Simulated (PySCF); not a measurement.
**NMR shielding calculation, with input and output: C$_{7}$H$_{13}$Cl$_{3}$**

- system: C$_{7}$H$_{13}$Cl$_{3}$
- method: GIAO PBE0/pcSseg-1 NMR shielding, non-relativistic, gas phase (PySCF 2.14.0)

The geometry comes from this level: GFN2-xTB. Figures and captions count atoms from 1; the log counts them from 0 in places.

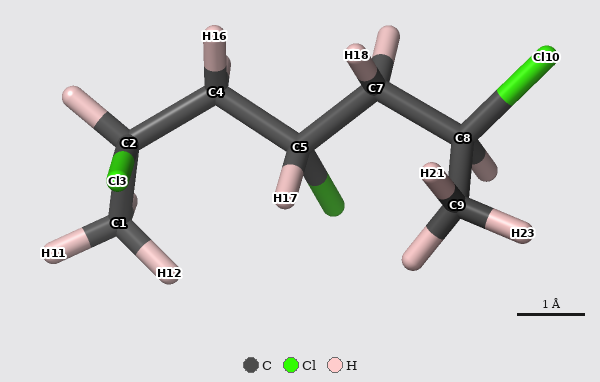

*The structure (stick view, seen at a tilt; atoms are numbered from 1 in the order of the input).*

Bond lengths as drawn: C–C 1.52 to 1.53 Å, C–Cl 1.80 Å and C–H 1.09 Å.

## Input file
```
{"job": {"xc": "PBE0", "basis": "pcSseg-1", "kind": "nmr", "pop": false}, "charge": 0, "multiplicity": 1}
C     -2.904967    -0.476489    -1.193510
C     -2.493660    -0.335599     0.259449
Cl    -2.041607    -1.956598     0.900230
C     -1.337175     0.629826     0.513684
C     -0.030185     0.258983    -0.186768
Cl    -0.033619     0.905283    -1.862442
C      1.177554     0.822451     0.557588
C      2.514738     0.526140    -0.117490
C      2.857127    -0.950770    -0.180473
Cl     3.788827     1.372246     0.828566
H     -3.769974    -1.130228    -1.276548
H     -2.099689    -0.893048    -1.791352
H     -3.165288     0.501041    -1.593484
H     -3.350546    -0.020969     0.862105
H     -1.647282     1.630557     0.205833
H     -1.149770     0.654644     1.589593
H      0.047919    -0.825873    -0.279510
H      1.189518     0.390881     1.561317
H      1.063291     1.904765     0.652579
H      2.547596     0.971860    -1.114339
H      2.793353    -1.402113     0.807044
H      2.171917    -1.464164    -0.850804
H      3.867169    -1.085843    -0.559308
```

The first line tells a small driver script what to run in PySCF; the rest is the geometry in Å.

Machine: 1 CPU thread, shared host.

Command:
```bash
OMP_NUM_THREADS=1 python <driver script> task.json out
```

## Log
```
coarse grid: 20536 points
cycle   1  E = -1654.1955271306  dE =  9.512e-01  |g| = 4.622e-01  |ddm| = 4.179e+00
cycle   2  E = -1654.1952077700  dE =  3.194e-04  |g| = 4.989e-01  |ddm| = 9.646e-01
cycle   3  E = -1654.2523424851  dE = -5.713e-02  |g| = 6.456e-02  |ddm| = 4.846e-01
cycle   4  E = -1654.2531142755  dE = -7.718e-04  |g| = 3.378e-02  |ddm| = 9.031e-02
cycle   5  E = -1654.2533977051  dE = -2.834e-04  |g| = 5.881e-03  |ddm| = 4.118e-02
cycle   6  E = -1654.2534061719  dE = -8.467e-06  |g| = 1.657e-03  |ddm| = 9.118e-03
final grid: 183536 points
cycle   7  E = -1654.3126113031  dE = -8.346e-05  |g| = 1.059e-02  |ddm| = 4.323e-02
cycle   8  E = -1654.3125987433  dE =  1.256e-05  |g| = 1.232e-02  |ddm| = 2.028e-02
cycle   9  E = -1654.3126371597  dE = -3.842e-05  |g| = 1.846e-03  |ddm| = 1.309e-02
cycle  10  E = -1654.3126378760  dE = -7.163e-07  |g| = 3.595e-04  |ddm| = 2.478e-03
cycle  11  E = -1654.3126379057  dE = -2.979e-08  |g| = 7.450e-05  |ddm| = 3.201e-04
cycle  12  E = -1654.3126379069  dE = -1.212e-09  |g| = 2.294e-05  |ddm| = 9.720e-05
cycle  13  E = -1654.3126379071  dE = -1.169e-10  |g| = 6.789e-06  |ddm| = 2.729e-05
```

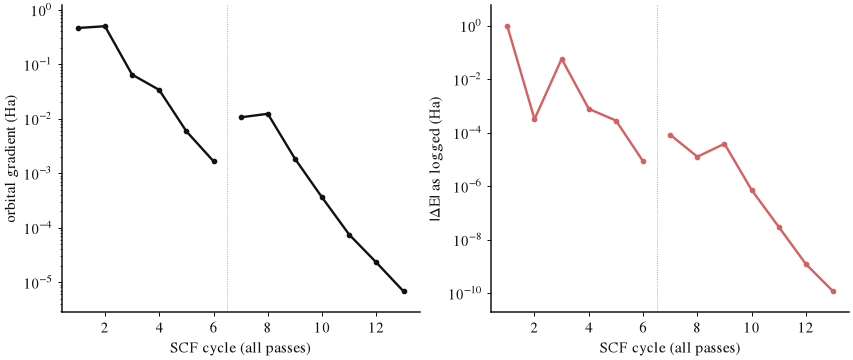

*Convergence of the self-consistent field: orbital gradient and size of the energy change against the SCF cycle. The dotted line marks the change from a coarse to the final integration grid.*

The first 6 cycles use a coarse grid, the final grid takes over at cycle 7, and the field converges after 13 cycles in all.

```
converged SCF energy = -1654.3126379071

GIAO shielding tensors (ppm)
atom      isotropic    diamagn.    paramagn.     s11        s22        s33       span
  0 C      159.089     246.827     -87.738    142.742    155.233    179.291     36.549
  1 C      123.430     246.835    -123.406     94.461    118.951    156.877     62.416
  2 Cl     781.347    1148.055    -366.708    562.641    718.722   1062.679    500.038
  3 C      134.531     247.523    -112.992    123.812    133.619    146.163     22.351
  4 C      128.452     248.440    -119.988     97.921    127.240    160.195     62.273
  5 Cl     780.421    1149.274    -368.853    637.907    681.265   1022.092    384.185
  6 C      132.730     247.522    -114.792    106.108    131.696    160.386     54.278
  7 C      127.133     242.367    -115.234     95.509    121.628    164.261     68.753
  8 C      162.173     246.980     -84.807    149.850    152.487    184.183     34.334
  9 Cl     763.317    1144.818    -381.501    523.124    700.239   1066.587    543.463
 10 H       29.987      27.636       2.352     25.205     27.783     36.974     11.769
 11 H       29.639      29.308       0.332     25.107     31.416     32.396      7.289
 12 H       30.315      29.075       1.240     25.209     28.683     37.054     11.845
 13 H       27.355      29.723      -2.368     23.114     25.660     33.290     10.176
 14 H       29.672      32.028      -2.357     25.870     29.541     33.604      7.735
 15 H       29.679      31.592      -1.913     24.377     30.772     33.888      9.510
 16 H       27.484      31.528      -4.044     22.225     27.728     32.499     10.274
 17 H       30.111      31.334      -1.223     25.205     31.384     33.744      8.539
 18 H       29.462      31.307      -1.845     24.154     31.911     32.321      8.167
 19 H       27.338      29.415      -2.077     21.914     27.525     32.576     10.662
 20 H       30.584      29.069       1.514     27.550     28.595     35.606      8.056
 21 H       30.121      30.134      -0.013     24.298     30.408     35.657     11.359
 22 H       29.999      27.616       2.383     25.173     27.904     36.919     11.747
```

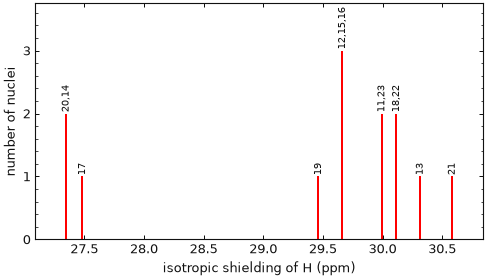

*Isotropic shieldings of the hydrogen nuclei in this fixed geometry, labelled by atom number; shielding grows to the right, so chemical shift grows to the left.*

The least shielded is H20 (27.3 ppm), the most shielded H21 (30.6 ppm).

## Results in brief

- outcome: converged
- total energy: −1654.312638 hartree
- HOMO: −8.22 eV
- LUMO: 0.63 eV
- dipole moment: 2.12 D
- isotropic shielding, C: 123.4 to 162.2 ppm
- isotropic shielding, Cl: 763.3 to 781.3 ppm
- isotropic shielding, H: 27.3 to 30.6 ppm
- wall time: 65 s
- peak memory: 1.3 GiB

Hardware used: one thread of Arm Neoverse V2. The machine was shared with other jobs.
